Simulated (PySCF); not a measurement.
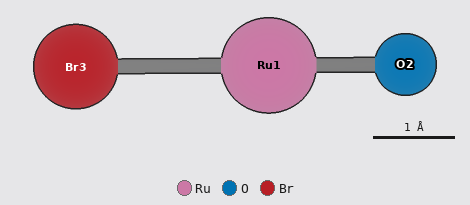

**Figure 1.** The structure (ball-and-stick view, seen at a tilt; atoms are numbered from 1 in the order of the input). Sticks mark near contacts.

## Frequency calculation of RuOBr

The run: frequency calculation of RuOBr, multiplicity 4. Method and program: UKS-based PBE0, Ru def2-TZVP with ECP28, O def2-TZVP, Br def2-TZVP; non-relativistic Hamiltonian with a scalar-relativistic core potential; density fitting (PySCF 2.14.0).

**Input**
```python
from pyscf import gto, scf, dft
mol = gto.M(atom='''
Ru    -0.000000     0.000000    -0.820040
O     -0.000000     0.000000    -2.513322
Br     0.000000    -0.000000     1.568142''',
    basis={'Ru': 'def2-TZVP', 'O': 'def2-TZVP', 'Br': 'def2-TZVP'},
    ecp={'Ru': 'def2-TZVP'},
    charge=0, spin=3)
mf = dft.UKS(mol, xc='PBE0')
mf.grids.atom_grid = (75, 302)
aux = {'Ru': 'def2-universal-JKFIT', 'O': 'def2-universal-JKFIT', 'Br': 'def2-universal-JKFIT'}
mf = mf.density_fit(auxbasis=aux)
mf.conv_tol = 1e-09
mf.diis_space = 10
mf.max_cycle = 60
mf.verbose = 4
mf.kernel()
```

The script is an equivalent of the set-up of the self-consistent field. The run itself was carried out by a driver, which started from the orbitals of the step before it where there was one and computed the further properties.

Machine: 4 threads of Arm Neoverse V1, 24 GiB of memory available, shared host.

Command:
```bash
OMP_NUM_THREADS=4 python axn.py task.json out
```

**Log**
```
init E= -2743.89927478861
  alpha nocc = 31  HOMO = -0.27286848842979  LUMO = -0.117023303862001
  beta  nocc = 28  HOMO = -0.306779003129013  LUMO = -0.145363019499921
  HOMO = -0.27286848843  LUMO = -0.1453630195  gap/eV = 3.46960
cycle= 1 E= -2743.89927478861  delta_E= 5.91e-12  |g|= 1.79e-06  |ddm|= 1.58e-06
  alpha nocc = 31  HOMO = -0.272868490054275  LUMO = -0.117023280263171
  beta  nocc = 28  HOMO = -0.306778619884245  LUMO = -0.145362649801425
  HOMO = -0.272868490054  LUMO = -0.145362649801  gap/eV = 3.46961
Extra cycle  E= -2743.89927478859  delta_E= 1.32e-11  |g|= 7.2e-06  |ddm|= 4.28e-06
converged SCF energy = -2743.89927478859  <S^2> = 3.8018324  2S+1 = 4.0258328
```

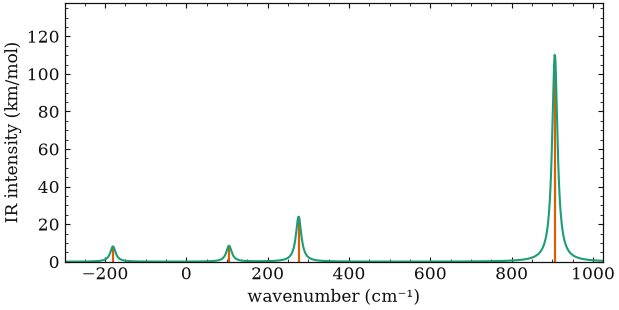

**Figure 2.** Harmonic infrared spectrum, unscaled: sticks (degenerate modes added up, dark ones marked on the axis) with a Lorentzian envelope of 16 cm⁻¹ full width, scaled to the tallest stick; imaginary modes are drawn at negative wavenumbers. 4 modes from 180i to 906 cm⁻¹, 1 imaginary beyond 8i (180i cm⁻¹): a first-order saddle point, if the geometry is stationary. The strongest line is at 906 cm⁻¹ (110 km/mol). All modes, in cm⁻¹ (km/mol): 180i (8.2), 105 (8.5), 276 (24), 906 (110). The two bends of a linear molecule should be equal; they aren't, because the electronic state found breaks the axial symmetry.

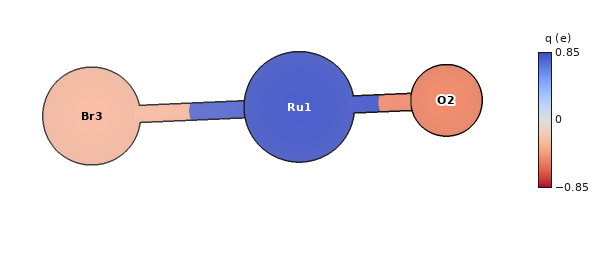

**Figure 3.** Mulliken charges, as the colour of each atom (ball-and-stick view, seen at a tilt; atoms are numbered from 1 in the order of the input). By element: Ru +0.81, O −0.48 and Br −0.33 e.

**Results in brief**

```json
{"quantity": "outcome", "value": "converged"}
{"quantity": "total energy", "value": "−2743.899275 hartree"}
{"quantity": "⟨S²⟩", "value": "3.802"}
{"quantity": "zero-point energy", "value": "0.002932 hartree"}
{"quantity": "dipole moment", "value": "0.07 D"}
{"quantity": "wavenumbers, lowest and highest", "value": "180i and 906 cm⁻¹"}
{"quantity": "wall time", "value": "58 s (CPU time 3.1 min)"}
{"quantity": "peak memory", "value": "1.2 GiB"}
```

**Remarks**

Checks after the run noted: the SCF density has lower symmetry than the nuclear frame.
